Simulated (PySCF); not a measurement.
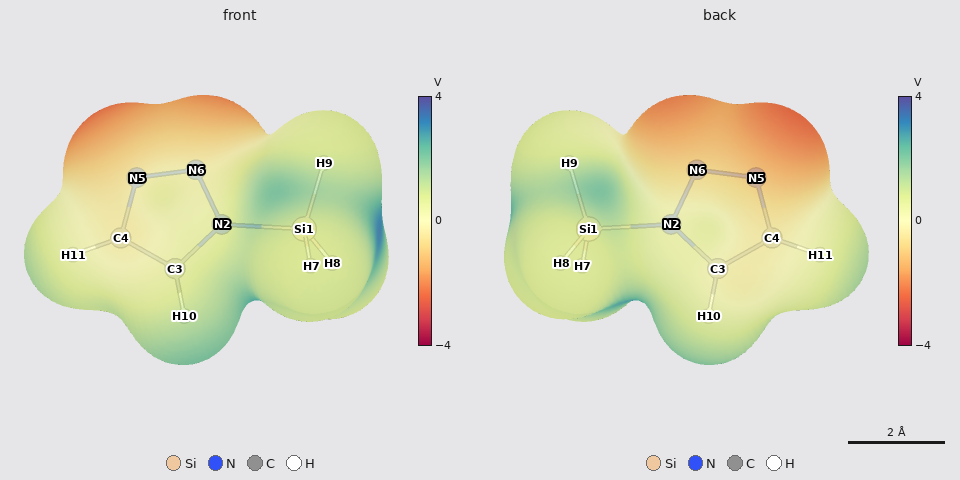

Figure. C2H5N3Si (SMILES [SiH3]n1ccnn1). The electrostatic potential painted on the density surface at 0.004 e/bohr³, seen from the front and from behind; the colour scale runs from red (negative) to blue (positive).

Geometry: GFN2-xTB.

Method: PySCF, PBE0/pcSseg-1, SCF density, gas phase, non-relativistic.

```xyz
11

Si   -1.8746   -0.0058    0.0155
N    -0.1238   -0.1634   -0.1006
C     0.8830    0.5794    0.4214
C     2.0356   -0.0018   -0.0394
N     1.6820   -1.0543   -0.8092
N     0.4164   -1.1457   -0.8427
H    -2.1428    0.3172    1.4175
H    -2.2605    1.1021   -0.8584
H    -2.3674   -1.3039   -0.4103
H     0.6972    1.4237    1.0506
H     3.0604    0.2551    0.1296
```

Q: Describe the electrostatic potential map.

A: The most negative region (about −2.4 V, or −55 kcal/mol for a unit charge) lies over N5, the most positive (about +3.1 V, or +71 kcal/mol for a unit charge) over Si1. N5 is a likely acceptor of a hydrogen bond.

Q: What dipole moment does the calculation give?

A: Its dipole moment is 4.34 D.

Timing: the PBE0/pcSseg-1 NMR shielding run behind this (11 atoms in its input) needed 11 s on one thread of Intel Xeon 6975P-C, with a peak memory of 0.63 GiB. The host was shared with other jobs, which can slow a run.
